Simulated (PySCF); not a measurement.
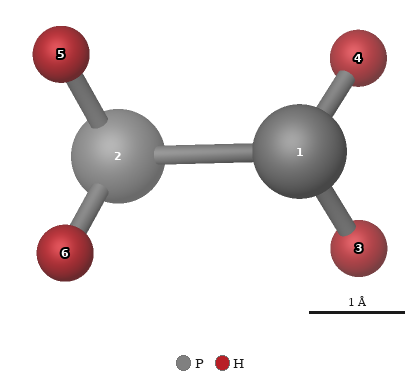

Figure 1. The input geometry (ball-and-stick view, seen on its broad side; atoms are numbered from 1 in the order of the input). Bond lengths as drawn: H–P 1.40 to 1.46 Å and P–P 2.20 Å.

**Geometry relaxation of P2H4**

- system: P2H4
- method: PBE0/def2-TZVP, RKS, dispersion D4 (PySCF 2.14.0)

The atoms were displaced at random from an optimised geometry. Figures and captions count atoms from 1; the log counts them from 0 in places.

Input (job.py):
```python
from pyscf import gto, dft
from pyscf.geomopt.geometric_solver import kernel as optimise

mol = gto.Mole()
mol.atom = 'start.xyz'
mol.verbose = 3
mol.basis = 'def2-tzvp'
mol.max_memory = 1860
mol.spin = 0
mol.build()

myscf = dft.RKS(mol)
myscf.xc = 'pbe0'
myscf = myscf.density_fit(auxbasis='def2-universal-jkfit')
myscf.conv_tol = 1e-09
myscf.grids.level = 4
myscf.max_cycle = 100
myscf.disp = 'd4'
converged, mol_eq = optimise(myscf, maxsteps=100)
print('converged:', converged)
print(mol_eq.tostring())

myscf.reset(mol_eq)
mol = mol_eq
myscf.kernel()
e_tot = myscf.e_tot
print('E(%s) = %.9f' % ('PBE0', e_tot))
```

File start.xyz:
```
6
H4P2
P      0.334614    -1.011997    -0.098097
P     -0.352307     1.065095     0.104148
H     -0.553785    -1.521821     0.933537
H     -0.591333    -1.408604    -1.065977
H      0.494511     1.563436    -0.978934
H      0.578834     1.398565     1.106625
```

Launched with:
```bash
OMP_NUM_THREADS=1 python job.py
```

Output:
```
#|     Arguments passed to driver run_optimizer():      |#
customengine              <pyscf.geomopt.geometric_solver.PySCFEngine object>
maxiter                   100
----------------------------------------------------------
Custom engine selected.
Bonds will be generated from interatomic distances less than 1.20 times sum of covalent radii
18 internal coordinates being used (instead of 18 Cartesians)
Internal coordinate system (atoms numbered from 1):
Distance 1-2
Distance 1-3
Distance 1-4
Distance 2-5
Distance 2-6
Angle 2-1-3
Angle 2-1-4
Angle 3-1-4
Angle 1-2-5
Angle 1-2-6
Angle 5-2-6
Dihedral 3-1-2-5
Dihedral 3-1-2-6
Dihedral 4-1-2-5
Dihedral 4-1-2-6
Translation-X 1-6
Translation-Y 1-6
Translation-Z 1-6
Rotation-A 1-6
Rotation-B 1-6
Rotation-C 1-6
<class 'geometric.internal.Distance'> : 5
<class 'geometric.internal.Angle'> : 6
<class 'geometric.internal.Dihedral'> : 4
<class 'geometric.internal.TranslationX'> : 1
<class 'geometric.internal.TranslationY'> : 1
<class 'geometric.internal.TranslationZ'> : 1
<class 'geometric.internal.RotationA'> : 1
<class 'geometric.internal.RotationB'> : 1
<class 'geometric.internal.RotationC'> : 1
> ===== Optimization Info: ====
> Job type: Energy minimization
> Maximum number of optimization cycles: 100
> Initial / maximum trust radius (Angstrom): 0.100 / 0.300
> Convergence Criteria:
> Will converge when all 5 criteria are reached:
>  |Delta-E| < 1.00e-06
>  RMS-Grad  < 3.00e-04
>  Max-Grad  < 4.50e-04
>  RMS-Disp  < 1.20e-03
>  Max-Disp  < 1.80e-03
> === End Optimization Info ===

Geometry optimization cycle 1
Cartesian coordinates (Angstrom)
 Atom        New coordinates             dX        dY        dZ
   P   0.334614  -1.011997  -0.098097    0.000000  0.000000  0.000000
   P  -0.352307   1.065095   0.104148    0.000000  0.000000  0.000000
   H  -0.553785  -1.521821   0.933537    0.000000  0.000000  0.000000
   H  -0.591333  -1.408604  -1.065977    0.000000  0.000000  0.000000
   H   0.494511   1.563436  -0.978934   -0.000000  0.000000  0.000000
   H   0.578834   1.398565   1.106625    0.000000  0.000000  0.000000

WARN: Mole.unit (angstrom) is changed to Bohr

converged SCF energy = -684.857831097115
--------------- DFRKS_Scanner gradients ---------------
         x                y                z
0 P    -0.0031435210     0.0118377799    -0.0171219100
1 P     0.0029062466    -0.0101158983     0.0162032705
2 H    -0.0087212394    -0.0052881871     0.0060110323
3 H     0.0069505512    -0.0014325026     0.0096051004
4 H     0.0072907959     0.0050681802    -0.0122237831
5 H    -0.0052828268    -0.0000691934    -0.0024736784
----------------------------------------------
cycle 1: E = -684.857831097  dE = -684.858  norm(grad) = 0.0368995
Step    0 : Gradient = 1.506e-02/2.105e-02 (rms/max) Energy = -684.8578310971
Hessian Eigenvalues: 2.30000e-02 5.00000e-02 5.00000e-02 ... 1.91626e-01 2.16354e-01 2.23435e-01

Geometry optimization cycle 2
Cartesian coordinates (Angstrom)
 Atom        New coordinates             dX        dY        dZ
   P   0.341149  -1.028564  -0.075893    0.006535 -0.016567  0.022204
   P  -0.369802   1.062652   0.080294   -0.017495 -0.002443 -0.023854
   H  -0.528721  -1.499640   0.945618    0.025064  0.022181  0.012081
   H  -0.597408  -1.365162  -1.090668   -0.006075  0.043442 -0.024691
   H   0.489273   1.530240  -0.948810   -0.005238 -0.033196  0.030124
   H   0.576043   1.385136   1.090759   -0.002791 -0.013429 -0.015866
converged SCF energy = -684.859846017702
--------------- DFRKS_Scanner gradients ---------------
         x                y                z
0 P    -0.0001473364     0.0031414221     0.0011343736
1 P     0.0014480612    -0.0020162791    -0.0012956988
2 H    -0.0000816425    -0.0001570767    -0.0002400444
3 H    -0.0003825653     0.0002555437     0.0000484754
4 H    -0.0007676962    -0.0002348838     0.0005369566
5 H    -0.0000688323    -0.0009887942    -0.0001841300
----------------------------------------------
cycle 2: E = -684.859846018  dE = -0.00201492  norm(grad) = 0.00461198
Step    1 : Displace = 3.644e-02/5.034e-02 (rms/max) Trust = 1.000e-01 (=) Grad = 1.883e-03/3.343e-03 (rms/max) E (change) = -684.8598460177 (-2.015e-03) Quality = 0.997
Hessian Eigenvalues: 2.29967e-02 5.00000e-02 5.00000e-02 ... 2.06366e-01 2.16208e-01 2.29061e-01

Geometry optimization cycle 3
Cartesian coordinates (Angstrom)
 Atom        New coordinates             dX        dY        dZ
   P   0.338301  -1.036483  -0.080525   -0.002848 -0.007919 -0.004632
   P  -0.368554   1.065490   0.084384    0.001248  0.002838  0.004090
   H  -0.527421  -1.503530   0.945449    0.001300 -0.003890 -0.000169
   H  -0.600876  -1.373183  -1.095133   -0.003468 -0.008021 -0.004465
   H   0.492626   1.530956  -0.945958    0.003353  0.000716  0.002851
   H   0.576459   1.401416   1.093087    0.000416  0.016279  0.002328
converged SCF energy = -684.859901945545
--------------- DFRKS_Scanner gradients ---------------
         x                y                z
0 P    -0.0004166421     0.0008762057     0.0003623189
1 P     0.0005039470    -0.0007469906    -0.0002310390
2 H     0.0001669870     0.0001018296    -0.0001923567
3 H    -0.0001544410    -0.0003154875    -0.0002931993
4 H    -0.0001835591    -0.0000977749     0.0002571399
5 H     0.0000837045     0.0001822185     0.0000970926
----------------------------------------------
cycle 3: E = -684.859901946  dE = -5.59278e-05  norm(grad) = 0.00154323
Step    2 : Displace = 9.330e-03/1.646e-02 (rms/max) Trust = 1.414e-01 (+) Grad = 6.300e-04/1.036e-03 (rms/max) E (change) = -684.8599019455 (-5.593e-05) Quality = 1.036
Hessian Eigenvalues: 2.29802e-02 5.00000e-02 5.00000e-02 ... 2.11981e-01 2.21108e-01 2.28590e-01

Geometry optimization cycle 4
Cartesian coordinates (Angstrom)
 Atom        New coordinates             dX        dY        dZ
   P   0.339146  -1.038405  -0.080232    0.000845 -0.001922  0.000293
   P  -0.369191   1.066285   0.083738   -0.000637  0.000795 -0.000646
   H  -0.527189  -1.505376   0.946233    0.000232 -0.001846  0.000784
   H  -0.601121  -1.370298  -1.094157   -0.000245  0.002885  0.000976
   H   0.493360   1.531560  -0.946998    0.000734  0.000603 -0.001040
   H   0.575530   1.400902   1.092724   -0.000929 -0.000514 -0.000363
converged SCF energy = -684.859906830339
--------------- DFRKS_Scanner gradients ---------------
         x                y                z
0 P    -0.0001182111     0.0001047062     0.0000315894
1 P    -0.0000137601    -0.0001738682     0.0000201660
2 H     0.0000288221    -0.0000185050     0.0000233338
3 H     0.0000185764    -0.0000071734    -0.0000370537
4 H     0.0000547653     0.0000623569    -0.0000546443
5 H     0.0000298015     0.0000325008     0.0000165722
----------------------------------------------
cycle 4: E = -684.85990683  dE = -4.88479e-06  norm(grad) = 0.000268963
Step    3 : Displace = 1.941e-03/3.044e-03 (rms/max) Trust = 2.000e-01 (+) Grad = 1.098e-04/1.756e-04 (rms/max) E (change) = -684.8599068303 (-4.885e-06) Quality = 1.073
Hessian Eigenvalues: 2.29571e-02 4.99996e-02 5.00000e-02 ... 2.11910e-01 2.19367e-01 2.27019e-01

Geometry optimization cycle 5
Cartesian coordinates (Angstrom)
 Atom        New coordinates             dX        dY        dZ
   P   0.339538  -1.038522  -0.080397    0.000392 -0.000116 -0.000165
   P  -0.369286   1.066489   0.083769   -0.000095  0.000204  0.000031
   H  -0.527154  -1.505061   0.945961    0.000035  0.000314 -0.000271
   H  -0.601210  -1.370115  -1.093883   -0.000089  0.000183  0.000274
   H   0.493275   1.531106  -0.946924   -0.000085 -0.000454  0.000075
   H   0.575372   1.400769   1.092783   -0.000158 -0.000132  0.000059
converged SCF energy = -684.85990698348
--------------- DFRKS_Scanner gradients ---------------
         x                y                z
0 P    -0.0000141105    -0.0000072058    -0.0000161039
1 P    -0.0000038596    -0.0000050187     0.0000074276
2 H     0.0000022208     0.0000090006     0.0000031706
3 H     0.0000149530     0.0000093218     0.0000061222
4 H     0.0000007118    -0.0000093992     0.0000033512
5 H     0.0000000765     0.0000033185    -0.0000040029
----------------------------------------------
cycle 5: E = -684.859906983  dE = -1.53141e-07  norm(grad) = 3.43032e-05
```

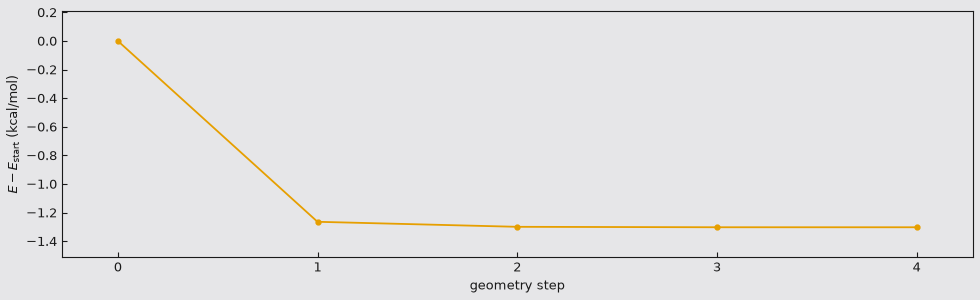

Figure 2. Progress of the relaxation, step by step (steps are counted from 0).

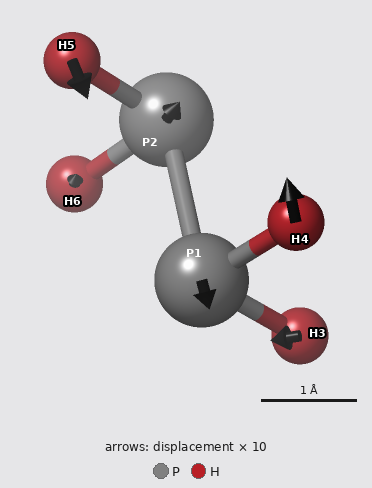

Figure 3. The starting structure with the displacements as black arrows, magnified 10 times (ball-and-stick view, seen at a tilt). The two geometries are laid on each other by the best rigid fit. Over 4 geometry steps the energy falls by 1.30 kcal/mol. Largest force component: 0.88 eV/Å at the start, 0.00083 eV/Å at the end. H4 moves most after the best rigid fit: 0.049 Å. Largest moves by element: H 0.049 Å, P 0.032 Å. Distances before and after: P2–H5 1.462 → 1.422 Å, P1–H3 1.454 → 1.422 Å, P1–P2 2.197 → 2.227 Å, P1–H4 1.397 → 1.422 Å. Among the angles that change: P2–P1–H4 97.2° → 93.6°, H3–P1–H4 89.3° → 92.0°. (Atoms are counted from 1 in the order of the input.)

```
Step    4 : Displace = 3.652e-04/4.710e-04 (rms/max) Trust = 2.828e-01 (+) Grad = 1.400e-05/2.259e-05 (rms/max) E (change) = -684.8599069835 (-1.531e-07) Quality = 0.973
Hessian Eigenvalues: 2.29571e-02 4.99996e-02 5.00000e-02 ... 2.11910e-01 2.19367e-01 2.27019e-01
Converged! =D

converged: True
P           0.33953836       -1.03852177       -0.08039670
P          -0.36928626        1.06648903        0.08376901
H          -0.52715397       -1.50506149        0.94596137
H          -0.60121026       -1.37011489       -1.09388316
H           0.49327490        1.53110575       -0.94692367
H           0.57537225        1.40076911        1.09278320
converged SCF energy = -684.859906983482
E(PBE0) = -684.859906983
```

Trajectory as extended XYZ (Å, eV, eV/Å), 5 frames, from step=0 to step=4:
```
6
Properties=species:S:1:pos:R:3:forces:R:3 step=0 energy=-18635.93097
P     0.3346   -1.0120   -0.0981    0.1616  -0.6087   0.8804
P    -0.3523    1.0651    0.1041   -0.1494   0.5202  -0.8332
H    -0.5538   -1.5218    0.9335    0.4485   0.2719  -0.3091
H    -0.5913   -1.4086   -1.0660   -0.3574   0.0737  -0.4939
H     0.4945    1.5634   -0.9789   -0.3749  -0.2606   0.6286
H     0.5788    1.3986    1.1066    0.2717   0.0036   0.1272
6
Properties=species:S:1:pos:R:3:forces:R:3 step=1 energy=-18635.98579
P     0.3411   -1.0286   -0.0759    0.0076  -0.1615  -0.0583
P    -0.3698    1.0627    0.0803   -0.0745   0.1037   0.0666
H    -0.5287   -1.4996    0.9456    0.0042   0.0081   0.0123
H    -0.5974   -1.3652   -1.0907    0.0197  -0.0131  -0.0025
H     0.4893    1.5302   -0.9488    0.0395   0.0121  -0.0276
H     0.5760    1.3851    1.0908    0.0035   0.0508   0.0095
6
Properties=species:S:1:pos:R:3:forces:R:3 step=2 energy=-18635.98732
P     0.3383   -1.0365   -0.0805    0.0214  -0.0451  -0.0186
P    -0.3686    1.0655    0.0844   -0.0259   0.0384   0.0119
H    -0.5274   -1.5035    0.9454   -0.0086  -0.0052   0.0099
H    -0.6009   -1.3732   -1.0951    0.0079   0.0162   0.0151
H     0.4926    1.5310   -0.9460    0.0094   0.0050  -0.0132
H     0.5765    1.4014    1.0931   -0.0043  -0.0094  -0.0050
6
Properties=species:S:1:pos:R:3:forces:R:3 step=3 energy=-18635.98745
P     0.3391   -1.0384   -0.0802    0.0061  -0.0054  -0.0016
P    -0.3692    1.0663    0.0837    0.0007   0.0089  -0.0010
H    -0.5272   -1.5054    0.9462   -0.0015   0.0010  -0.0012
H    -0.6011   -1.3703   -1.0942   -0.0010   0.0004   0.0019
H     0.4934    1.5316   -0.9470   -0.0028  -0.0032   0.0028
H     0.5755    1.4009    1.0927   -0.0015  -0.0017  -0.0009
6
Properties=species:S:1:pos:R:3:forces:R:3 step=4 energy=-18635.98745
P     0.3395   -1.0385   -0.0804    0.0007   0.0004   0.0008
P    -0.3693    1.0665    0.0838    0.0002   0.0003  -0.0004
H    -0.5272   -1.5051    0.9460   -0.0001  -0.0005  -0.0002
H    -0.6012   -1.3701   -1.0939   -0.0008  -0.0005  -0.0003
H     0.4933    1.5311   -0.9469    0.0000   0.0005  -0.0002
H     0.5754    1.4008    1.0928    0.0000  -0.0002   0.0002
```

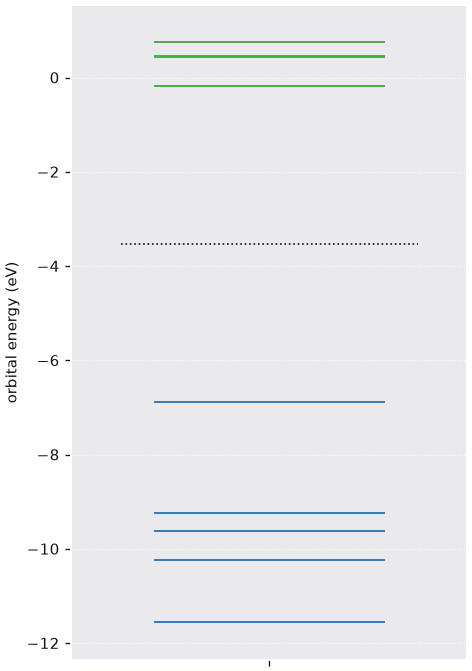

Figure 4. Orbital energies near the frontier; the dotted line parts filled from empty levels, and levels within 0.02 eV of each other stand side by side. Highest filled −6.89 eV, lowest empty −0.18 eV, 6.71 eV apart.

Key numbers:

```csv
quantity,value
outcome,converged
total energy,−684.859907 hartree
dispersion energy,−0.003296 hartree
basis functions,98
HOMO,−6.89 eV
LUMO,−0.18 eV
dipole moment,0.00 D
hardware,"1 thread of Arm Neoverse V1, 24 GiB of memory available, shared host"
wall time,50 s
peak memory,0.93 GiB
```
